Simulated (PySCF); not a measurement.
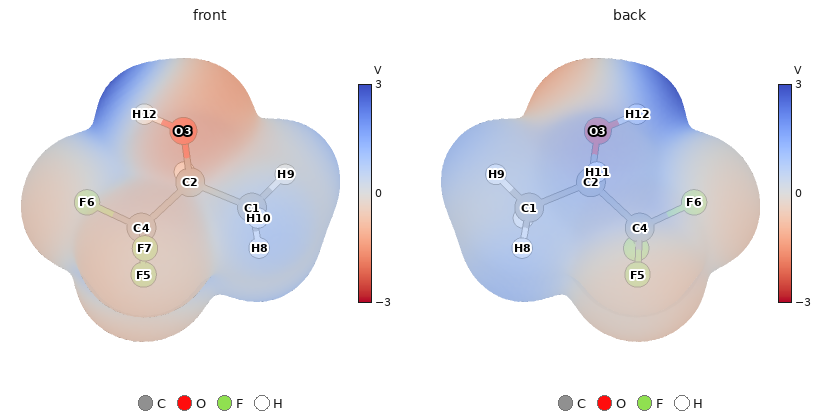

*C$_{3}$H$_{5}$F$_{3}$O (SMILES C[C@H](O)C(F)(F)F). The electrostatic potential painted on the density surface at 0.002 e/bohr³, seen from the front and from behind; red is negative and blue positive.*

Geometry: PBE0-D3(BJ)/def2-TZVP.

Theory: PySCF, PBE0/pcSseg-2, SCF density, gas phase, non-relativistic.

```yaml
atoms:
  - { symbol: C, position_ang: [0.9964, -0.9884, -0.1345] }
  - { symbol: C, position_ang: [0.1663, 0.2497, -0.3673] }
  - { symbol: O, position_ang: [0.9060, 1.3651, 0.0511] }
  - { symbol: C, position_ang: [-1.1582, 0.1898, 0.3837] }
  - { symbol: F, position_ang: [-1.9362, -0.7916, -0.0875] }
  - { symbol: F, position_ang: [-1.8329, 1.3444, 0.2282] }
  - { symbol: F, position_ang: [-1.0060, -0.0036, 1.6933] }
  - { symbol: H, position_ang: [0.4521, -1.8843, -0.4343] }
  - { symbol: H, position_ang: [1.9113, -0.9200, -0.7228] }
  - { symbol: H, position_ang: [1.2648, -1.0677, 0.9194] }
  - { symbol: H, position_ang: [-0.1080, 0.3262, -1.4293] }
  - { symbol: H, position_ang: [0.3879, 2.1602, -0.1059] }
```

Where is the surface potential most negative and most positive?

The most negative region (about −1.2 V) lies over O3, the most positive (about +2.5 V) over H12. O3 is a likely acceptor of a hydrogen bond.

How polar is the molecule by this calculation?

Its dipole moment is 1.66 D.

The PBE0/pcSseg-2 NMR shielding run behind this (12 atoms in its input) took 44 s of wall time on one thread of Arm Neoverse V2, with a peak memory of 1.3 GiB. The host was shared, so the time is rough.
